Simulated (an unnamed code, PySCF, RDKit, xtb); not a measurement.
**TiHI3O: ranking a sample of isomers**

Which of a sample of isomers of TiHI3O is the most stable in the gas at 298.15 K, and what are its properties? The sample is small against all isomers, and the most stable one of this formula need not be in it. One structure proposed beforehand is put among the starts (marked given), to see whether the search confirms or beats it.

The funnel: GFN2-xTB relaxations, single points with a density functional, relaxations at PBE0-D4/def2-SVP, harmonic vibrations (at GFN2-xTB), and a last energy at a higher level. All values are calculated.

1 further run of the same task is left out (set aside as unsound or not needed).

### 1 Possible bonding patterns

Isomers were drawn by moving bonds and hydrogen atoms under normal valences; this is a sample, not all of them. O–O, O–halogen and N–halogen bonds and N–N–N chains are not drawn. That gives 1 candidate.

```
label                 SMILES     spin
 c745  [OH][Ti]([I])([I])[I]  singlet
```

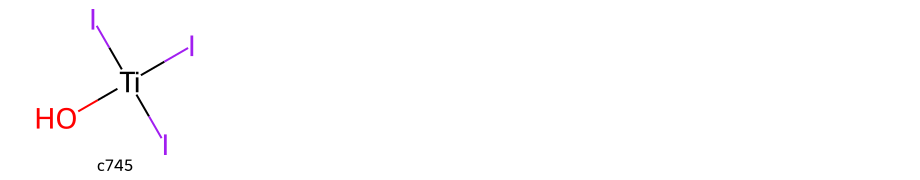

Structural formulas of the candidates.

Candidates are built by distance geometry, with a force field where one applies, in up to four conformers (letters a to d). 6 more come from a given structure, shaken or with two atoms exchanged.

### 2 Cheap relaxation of all starts

All 8 starts are relaxed the same way. One of them, c196 (given structure with two atoms exchanged), in full:

start.xyz

```xyz
6
c196
I      0.096400     0.083800    -0.259500
I     -1.735400    -1.273500    -1.625400
I      0.767800     2.324000    -1.655800
O     -0.544300     0.541600     1.523100
Ti     2.266900    -1.478700     0.028200
H     -0.809300    -0.261300     1.943200
```

Command:

```
xtb start.xyz --gfn 2 --opt
```

The program printed, shortened:

```text
* xtb version 6.7.1
[...]
          :  # basis functions                  45          :
[...]
          :  # electrons                        32          :
[...]
          :  Hamiltonian                  GFN2-xTB          :
[...]
          :  net charge                          0          :
          :  unpaired electrons                  0          :
[...]
   *** convergence criteria satisfied after 96 iterations ***
[...]
   *** GEOMETRY OPTIMIZATION CONVERGED AFTER 54 ITERATIONS ***
[...]
   *** convergence criteria satisfied after 4 iterations ***
[...]
         ::                     SUMMARY                     ::
         :::::::::::::::::::::::::::::::::::::::::::::::::::::
         :: total energy             -17.731947532179 Eh    ::
         :: gradient norm              0.000413417104 Eh/a0 ::
         :: HOMO-LUMO gap              0.419468506796 eV    ::
         ::.................................................::
         :: SCC energy               -17.794690282273 Eh    ::
         :: -> isotropic ES            0.055589985763 Eh    ::
         :: -> anisotropic ES         -0.004443596740 Eh    ::
         :: -> anisotropic XC         -0.024145249013 Eh    ::
         :: -> dispersion             -0.006334488431 Eh    ::
         :: repulsion energy           0.062742750094 Eh    ::
         :: add. restraining           0.000000000000 Eh    ::
         :: total charge              -0.000000000000 e     ::
         :::::::::::::::::::::::::::::::::::::::::::::::::::::
[...]
        16        1.9996           -0.3804842             -10.3535 (HOMO)
        17        0.0009           -0.3650691              -9.9340 (LUMO)
[...]
     #   Z          covCN         q      C6AA      α(0)
     1  53          1.691    -0.087   378.345    33.578
     2  53          0.836    -0.226   388.620    34.031
     3  53          0.855    -0.188   385.753    33.905
     4   8          1.533    -0.581    24.813     6.719
     5  22          2.366     0.763   204.496    35.015
     6   1          0.807     0.319     0.667     1.283
[...]
     #   Z sym  total        # sym  WBO       # sym  WBO       # sym  WBO
 ---------------------------------------------------------------------------
     1  53      1.851 --     5      1.310     3      0.422
     2  53      1.258 --     5      1.140
     3  53      0.422 --     1      0.422
     4   8      2.119 --     5      1.187     6      0.847
     5  22      3.682 --     1      1.310     4      1.187     2      1.140
     6   1      0.899 --     4      0.847
 ---------------------------------------------------------------------------
[...]
molecular dipole:
                 x           y           z       tot (Debye)
 q only:       -0.505      -1.245       1.726
   full:       -1.271      -3.153       4.465      14.263
molecular quadrupole (traceless):
[...]
          | TOTAL ENERGY              -17.731947532179 Eh   |
          | GRADIENT NORM               0.000413417104 Eh/α |
          | HOMO-LUMO GAP               0.419468506796 eV   |
           -------------------------------------------------
[...]
```

### 3 What the search left

8 of the 8 relaxations converged; the search merged 4 into others by its test of bonds and energy. 4 distinct structures remain:

```
label    start             SMILES after     spin  energy (kcal/mol)           note
 c549  altered  [OH][Ti]([I])([I])[I] ‡  singlet                0.0               
 c733  altered  [OH][Ti]([I])([I])[I] ‡  triplet               59.1               
 c196  altered    [OH][Ti]([I])[I][I] ‡  singlet               82.6               
 c826  altered     [OH][I][I].[Ti][I] ‡  singlet              152.9  loosely bound
```

‡ marks the bonded skeleton alone, with all bonds drawn single: no Lewis structure was assigned that passes a check against the bond lengths.

GFN2-xTB has no spin polarisation, so it can't rank spin states and is rough for open shells.

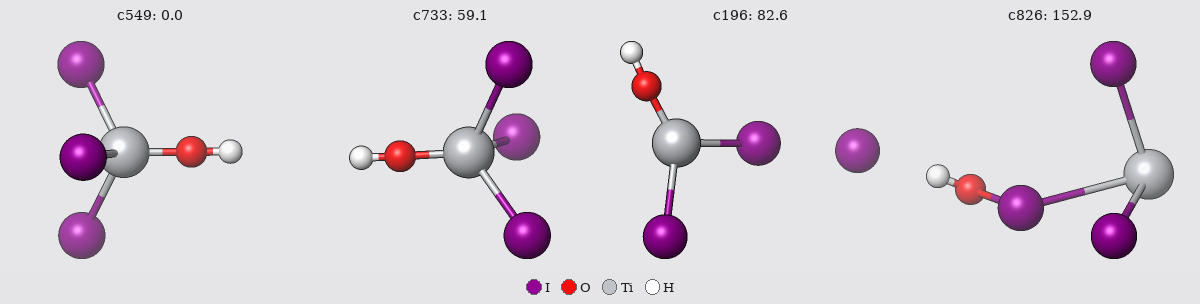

The 4 lowest minima that did not fall apart, with their GFN2-xTB energies in kcal/mol.

### 4 Second filter: single points

A choice of the minima (the low ones first, few conformers of a pattern, up to a cap) and the lowest that fell apart get a single point at r2SCAN-D4/def2-SVP on the tight-binding geometry, and one at HF/STO-3G for comparison. Some singlets are also tried as triplets at the same geometry (label ending in t). The first, c549:

input.yaml

```yaml
crystal:
  periodic: [false, false, false]
  atoms:
    - {symbol: I, position_ang: [2.273386, -1.732290, -0.133864]}
    - {symbol: I, position_ang: [-1.574219, -1.501639, -1.827693]}
    - {symbol: I, position_ang: [0.808028, 1.958689, -1.534632]}
    - {symbol: O, position_ang: [-0.535430, 0.084778, 1.263699]}
    - {symbol: Ti, position_ang: [0.105948, -0.230269, -0.239848]}
    - {symbol: H, position_ang: [-0.907110, 0.265587, 2.129532]}
basis:
  gaussian: {orbitals: def2-SVP}
hamiltonian: {xc: r2scan, dispersion: d4}
scf: {lower_state_search: off}
output: {orbitals: {seedname: orbitals}}
```

Command:

```
dft run input.yaml --threads 2 --pin off --max-ram 6090MiB --events-out events.jsonl --progress --plain --runs-dir runs
```

The program printed:

```text
Warning: RAYON_NUM_THREADS=2 ignored (pool sized by the plan → 2); use --threads N
Functional definition: r2SCAN
  name "r2SCAN"
  parameter k0 = 0.174
  parameter k1 = 0.065
  parameter a1 = 4.9479
  exchange = r2scan_x(k0 = k0, k1 = k1, a1 = a1)
  correlation = r2scan_c
these checks for a lower state are left out or cut short: stability, starts, cluster_reference, orbital_swaps, neighbouring_geometries, increment
1529 factors; their error is unknown
mean field evaluation 1: about -49485.4414 eV, gradient 5.5e1 eV
mean field evaluation 2: about -49421.3760 eV, gradient 1.8e2 eV
mean field evaluation 4: about -49420.1078 eV, gradient 2.0e2 eV
mean field evaluation 8: about -49490.9739 eV, gradient 5.7e-2 eV
mean field -49490.97391196 eV, -1818.7597450776 hartree, gradient 1.0e-6 eV, S^2 0.000000; 0 other end points of the search recorded, 0 dependent functions left out
reference -49490.97393378 eV, -1818.7597458796 hartree; 53, 53 occupied and 75, 75 virtual orbitals, 1529 factors
Total energy: -49491.04281900 eV, -1818.7622773647 hartree
Checks for a lower state left out: stability, starts, cluster_reference, orbital_swaps, neighbouring_geometries, increment
```

Run time: 6.9 s. Hardware: 2 threads of Arm Neoverse V2, shared host; peak memory 0.2 GiB.

Relative energies in kcal/mol, each column from its lowest structure that stays in one piece:

```
label                   SMILES     spin  GFN2-xTB  HF/STO-3G  r2SCAN-D4/def2-SVP
 c549  [OH][Ti]([I])([I])[I] ‡  singlet       0.0        0.0                 0.0
 c733  [OH][Ti]([I])([I])[I] ‡  triplet      59.1          –                46.7
c196t    [OH][Ti]([I])[I][I] ‡  triplet         –          –                68.6
 c196    [OH][Ti]([I])[I][I] ‡  singlet      82.6      174.2                81.4
 c826     [OH][I][I].[Ti][I] ‡  singlet     152.9      371.2               221.6
```

‡ marks the bonded skeleton alone, with all bonds drawn single: no Lewis structure was assigned that passes a check against the bond lengths.

### 5 Starts that the search flagged

The search flagged some starts as rearranged, broken or without a Lewis structure after GFN2-xTB; these are relaxed at r2SCAN-D4/def2-SVP instead (label ending in r). For c745ar the bonds had in fact survived in a start of the same pattern, so nothing was lost. The first, c745ar:

input.yaml

```yaml
crystal:
  periodic: [false, false, false]
  atoms:
    - {symbol: I, position_ang: [2.266900, -1.478700, 0.028200]}
    - {symbol: I, position_ang: [-1.735400, -1.273500, -1.625400]}
    - {symbol: I, position_ang: [0.767800, 2.324000, -1.655800]}
    - {symbol: O, position_ang: [-0.544300, 0.541600, 1.523100]}
    - {symbol: Ti, position_ang: [0.096400, 0.083800, -0.259500]}
    - {symbol: H, position_ang: [-0.809300, -0.261300, 1.943200]}
basis:
  gaussian:
    orbitals: def2-SVP
output: {orbitals: {seedname: orbitals}}
scf:
  lower_state_search: "off"
hamiltonian:
  xc: {name: r2SCAN}
  dispersion: d4
relax:
  f_tol: 0.01
```

Command:

```
dft run input.yaml --threads 2 --pin off --max-ram 6090MiB --events-out events.jsonl --progress --plain --runs-dir runs
```

The program printed, shortened:

```text
Warning: RAYON_NUM_THREADS=2 ignored (pool sized by the plan → 2); use --threads N
[...]
[... 2 set-up lines as earlier in the session ...]
[...]
1529 factors; their error is unknown
[...]
mean field -49490.38286539 eV, -1818.7380245166 hartree, gradient 6.9e-7 eV, S^2 0.000000; 0 other end points of the search recorded, 0 dependent functions left out
[...]
reference -49490.38289062 eV, -1818.7380254437 hartree; 53, 53 occupied and 75, 75 virtual orbitals, 1529 factors
relax step   1: F+E_penalty+E_count = -49490.44930060 eV  Δ(F+E_penalty+E_count) = +0.000e0 eV  max|allowed force component| = 4.075e0 eV/Å  Δτ_max = 0.0000 Å  (43 SCF iters, accepted)
[...]
relax step   3: F+E_penalty+E_count = -49491.16517784 eV  Δ(F+E_penalty+E_count) = -9.355e-2 eV  max|allowed force component| = 4.288e-1 eV/Å  Δτ_max = 0.0740 Å  (22 SCF iters, accepted)
[...]
relax step   9: F+E_penalty+E_count = -49491.23313792 eV  Δ(F+E_penalty+E_count) = -3.751e-4 eV  max|allowed force component| = 5.238e-3 eV/Å  Δτ_max = 0.0108 Å  (24 SCF iters, accepted)
Total energy: -49491.23316038 eV, -1818.7692722813 hartree
Atom 0 at     2.224688    -1.441955    -0.093598 Å, force    -0.001557    -0.000029    -0.000507 eV/Å
Atom 1 at    -1.638858    -1.255772    -1.653281 Å, force     0.002180     0.000687     0.000975 eV/Å
Atom 2 at     0.696612     2.230000    -1.444677 Å, force     0.001235     0.004727    -0.003449 eV/Å
Atom 3 at    -0.500635     0.314536     1.290041 Å, force     0.000236    -0.001495    -0.001649 eV/Å
Atom 4 at     0.125668     0.011434    -0.296723 Å, force    -0.002582    -0.003907     0.005238 eV/Å
Atom 5 at    -0.865376     0.077657     2.152039 Å, force     0.000488     0.000018    -0.000607 eV/Å
Dipole moment:    -0.213150    -0.048393     0.516762 e Å
Checks for a lower state left out: stability, starts, cluster_reference, orbital_swaps, neighbouring_geometries, increment
```

Run time: 63 s. Hardware: 2 threads of Arm Neoverse V2, shared host; peak memory 0.21 GiB.

Energies at r2SCAN-D4/def2-SVP after that relaxation, from the lowest structure of the screen (which was not relaxed at this level):

```
 label                   SMILES     spin  energy (kcal/mol)
c745ar  [OH][Ti]([I])([I])[I] ‡  singlet               -4.4
```

‡ marks the bonded skeleton alone, with all bonds drawn single: no Lewis structure was assigned that passes a check against the bond lengths.

### 6 Relaxing the best candidates

3 candidates are relaxed at PBE0-D4/def2-SVP (chosen among the lowest in one piece, with other spins of them). The first, c745ar:

input.yaml

```yaml
crystal:
  periodic: [false, false, false]
  atoms:
    - {symbol: I, position_ang: [2.224688, -1.441955, -0.093598]}
    - {symbol: I, position_ang: [-1.638858, -1.255772, -1.653281]}
    - {symbol: I, position_ang: [0.696612, 2.230000, -1.444677]}
    - {symbol: O, position_ang: [-0.500635, 0.314536, 1.290041]}
    - {symbol: Ti, position_ang: [0.125668, 0.011434, -0.296723]}
    - {symbol: H, position_ang: [-0.865376, 0.077657, 2.152039]}
basis:
  gaussian:
    orbitals: def2-SVP
hamiltonian:
  xc: {name: PBE0}
  dispersion: d4
relax:
  f_tol: 0.006
scf:
  lower_state_search: off
total_charge: 0
```

Command:

```
dft run input.yaml --threads 2 --pin off --max-ram 6090MiB --events-out events.jsonl --progress --plain --runs-dir runs
```

The program printed, shortened:

```text
Warning: RAYON_NUM_THREADS=2 ignored (pool sized by the plan → 2); use --threads N
[...]
Functional definition: PBE0
  name "PBE0"
[...]
1713 factors; integrals over basis functions are off by at most 2.6e-4 eV
[...]
mean field -49476.18909543 eV, -1818.2164130917 hartree, gradient 3.0e-6 eV, S^2 0.000000; 0 other end points of the search recorded, 0 dependent functions left out
[...]
reference -49476.18914449 eV, -1818.2164148946 hartree; 53, 53 occupied and 75, 75 virtual orbitals, 1713 factors
relax step   1: F+E_penalty+E_count = -49476.47343064 eV  Δ(F+E_penalty+E_count) = +0.000e0 eV  max|allowed force component| = 3.784e-1 eV/Å  Δτ_max = 0.0000 Å  (18 SCF iters, accepted)
[...]
relax step   5: F+E_penalty+E_count = -49476.48124038 eV  Δ(F+E_penalty+E_count) = +3.924e-4 eV  max|allowed force component| = 3.135e-1 eV/Å  Δτ_max = 0.0348 Å  (24 SCF iters, rejected (line search))
[...]
relax step  16: F+E_penalty+E_count = -49476.48298554 eV  Δ(F+E_penalty+E_count) = -1.810e-5 eV  max|allowed force component| = 3.808e-3 eV/Å  Δτ_max = 0.0159 Å  (23 SCF iters, accepted)
Total energy: -49476.48303394 eV, -1818.2272151325 hartree
Atom 0 at     2.238749    -1.447305    -0.149799 Å, force     0.000110     0.000374     0.000450 eV/Å
Atom 1 at    -1.610099    -1.261530    -1.704268 Å, force    -0.000444     0.000411     0.000131 eV/Å
Atom 2 at     0.662510     2.208624    -1.363727 Å, force    -0.000205    -0.000024     0.000287 eV/Å
Atom 3 at    -0.504013     0.209544     1.285210 Å, force    -0.001668    -0.000321     0.003808 eV/Å
Atom 4 at     0.119983    -0.038157    -0.288641 Å, force     0.000877    -0.000796    -0.001618 eV/Å
Atom 5 at    -0.865031     0.264724     2.175026 Å, force     0.001331     0.000356    -0.003058 eV/Å
Dipole moment:    -0.220228     0.052492     0.547075 e Å
Checks for a lower state left out: stability, starts, cluster_reference, orbital_swaps, neighbouring_geometries, increment
```

Wall time 1.8 min (2 threads of Arm Neoverse V2, shared host); peak memory 0.44 GiB.

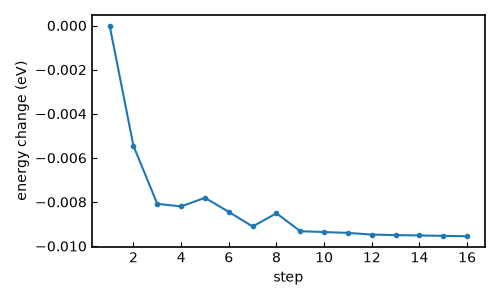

Energy along the run, all evaluated steps.

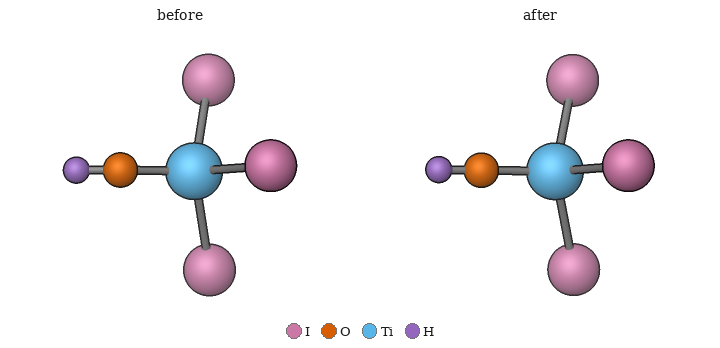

Before and after, at one scale.

After the run. Bond lengths: I1–Ti5 2.548 Å, I2–Ti5 2.548 Å, I3–Ti5 2.549 Å, O4–Ti5 1.711 Å, O4–H6 0.962 Å. Angles: I1–Ti5–I2 109.2°, I1–Ti5–I3 109.5°, I1–Ti5–O4 109.5°, I2–Ti5–I3 109.5°, I2–Ti5–O4 109.4°, I3–Ti5–O4 109.8°, Ti5–O4–H6 174.9°.

### 7 The relaxed candidates

In the column r2SCAN-D4/def2-SVP, labels ending in r are relaxed at that level and the others are single points on GFN2-xTB geometries, so part of their difference is relaxation.

```
 label     spin  r2SCAN-D4/def2-SVP (kcal/mol)  PBE0-D4/def2-SVP, relaxed (kcal/mol)     time                    note
  c549  singlet                            0.0                                   0.0     35 s  same minimum as c745ar
c745ar  singlet                           -4.4                                   0.0  1.8 min                        
  c733  triplet                           46.7                                  32.3  5.6 min
```

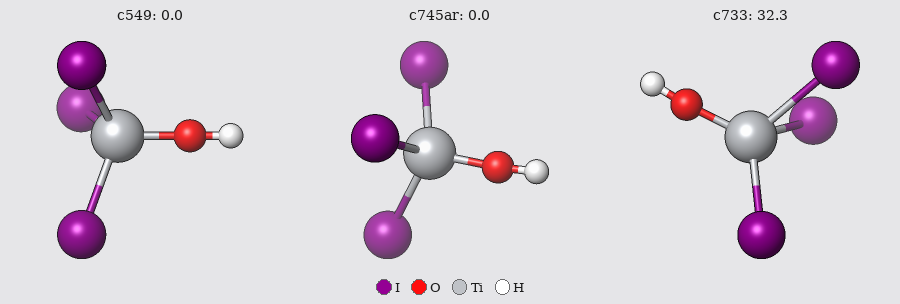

The relaxed structures, with energies at PBE0-D4/def2-SVP in kcal/mol.

### 8 Are they minima? Harmonic frequencies

The lowest few go on as finalists. In this search the thermal terms come from GFN2-xTB at its own nearest minimum. The first, c745ar:

start.xyz

```xyz
6
c745ar
I      2.238749    -1.447305    -0.149799
I     -1.610099    -1.261530    -1.704268
I      0.662510     2.208624    -1.363727
O     -0.504013     0.209544     1.285210
Ti     0.119983    -0.038157    -0.288641
H     -0.865031     0.264724     2.175026
```

Command:

```
xtb start.xyz --gfn 2 --ohess tight
```

The program printed, shortened:

```text
* xtb version 6.7.1
[...]
          :  # basis functions                  45          :
[...]
          :  # electrons                        32          :
[...]
          :  Hamiltonian                  GFN2-xTB          :
[...]
          :  net charge                          0          :
          :  unpaired electrons                  0          :
[...]
   *** convergence criteria satisfied after 13 iterations ***
[...]
   *** GEOMETRY OPTIMIZATION CONVERGED AFTER 15 ITERATIONS ***
[...]
   *** convergence criteria satisfied after 3 iterations ***
[...]
         ::                     SUMMARY                     ::
         :::::::::::::::::::::::::::::::::::::::::::::::::::::
         :: total energy             -17.863620649520 Eh    ::
         :: gradient norm              0.000024660475 Eh/a0 ::
         :: HOMO-LUMO gap              1.994731571048 eV    ::
         ::.................................................::
         :: SCC energy               -17.933507292864 Eh    ::
         :: -> isotropic ES            0.061036332055 Eh    ::
         :: -> anisotropic ES         -0.001923882592 Eh    ::
         :: -> anisotropic XC         -0.020660050787 Eh    ::
         :: -> dispersion             -0.007441522854 Eh    ::
         :: repulsion energy           0.069886643344 Eh    ::
         :: add. restraining           0.000000000000 Eh    ::
         :: total charge               0.000000000000 e     ::
         :::::::::::::::::::::::::::::::::::::::::::::::::::::
[...]
        16        2.0000           -0.4443544             -12.0915 (HOMO)
        17                         -0.3710491             -10.0968 (LUMO)
[...]
     #   Z          covCN         q      C6AA      α(0)
     1  53          0.854    -0.213   387.672    33.990
     2  53          0.854    -0.213   387.674    33.990
     3  53          0.854    -0.213   387.674    33.990
     4   8          1.532    -0.560    24.319     6.652
     5  22          3.180     0.872   104.713    24.988
     6   1          0.807     0.326     0.648     1.264
[...]
          | TOTAL ENERGY              -17.863620649541 Eh   |
          | TOTAL ENTHALPY            -17.839222784555 Eh   |
          | TOTAL FREE ENERGY         -17.887311318619 Eh   |
          | GRADIENT NORM               0.000024738547 Eh/α |
[...]
```

### 9 Thermal terms of the finalists

As xtb prints them, at 298.15 K, with its own treatment of low modes:

```
 label                   SMILES     spin  lowest mode (cm⁻¹)  zero-point (kcal/mol)  G − E (kcal/mol)
c745ar  [OH][Ti]([I])([I])[I] ‡  singlet                  54                    9.2             -14.9
  c733  [OH][Ti]([I])([I])[I] ‡  triplet                  9i                    8.6             -16.9
```

‡ marks the bonded skeleton alone, with all bonds drawn single: no Lewis structure was assigned that passes a check against the bond lengths.

c733 keeps an imaginary mode, a small one that points to a nearly free motion; the harmonic terms are rough for it.

### 10 Energies at the top level

Single points at CCSD(T)/def2-SVP + MP2/def2-TZVPP - MP2/def2-SVP on the refined geometries decide the order.

c745ar, CCSD(T)/def2-SVP:

input.yaml

```yaml
crystal:
  periodic: [false, false, false]
  atoms:
    - {symbol: I, position_ang: [2.238749, -1.447305, -0.149799]}
    - {symbol: I, position_ang: [-1.610099, -1.261530, -1.704268]}
    - {symbol: I, position_ang: [0.662510, 2.208624, -1.363727]}
    - {symbol: O, position_ang: [-0.504013, 0.209544, 1.285210]}
    - {symbol: Ti, position_ang: [0.119983, -0.038157, -0.288641]}
    - {symbol: H, position_ang: [-0.865031, 0.264724, 2.175026]}
basis:
  gaussian:
    orbitals: def2-SVP
magnetization:
  spin_polarized: false
  initial_magnetization: 0
correlation:
  method: ccsd_t
  frozen_orbitals: {O: 1, H: 0, I: 4, Ti: 5}
```

Command:

```
dft run input.yaml --threads 2 --pin off --max-ram 6090MiB --events-out events.jsonl --progress --plain --runs-dir runs
```

The program printed, shortened:

```text
Warning: RAYON_NUM_THREADS=2 ignored (pool sized by the plan → 2); use --threads N
Functional definition: HF
  name "HF"
[...]
1533 factors; integrals over basis functions are off by at most 9.3e-4 eV
[...]
mean field -49356.93654671 eV, -1813.8339627584 hartree, gradient 5.0e-6 eV, S^2 0.000000; 0 other end points of the search recorded, 0 dependent functions left out
18 core orbitals not correlated: weight in the atoms' cores, before any rotation towards them, 1.000 or more for the frozen orbitals, at most 0.000 for the correlated occupied ones
reference -49356.93654671 eV, -1813.8339627584 hartree; 35, 35 occupied and 75, 75 virtual orbitals, 1533 factors
second order -24.33434221 eV of doubles, -0.00000000 eV of singles
cycle   1  -22.11686287 eV  change     2.2e0 eV  update   3.8e-1
[...]
cycle  14  -23.92577920 eV  change   -1.0e-5 eV  update   1.9e-5
perturbative correction -1.41119949 eV, -0.0518606245 hartree
Total energy: -49382.27352540 eV, -1814.7650795511 hartree
```

Run time: 1.7 min. Hardware: 2 threads of Arm Neoverse V2, shared host; peak memory 1.1 GiB.

[end of part 1 of 2]
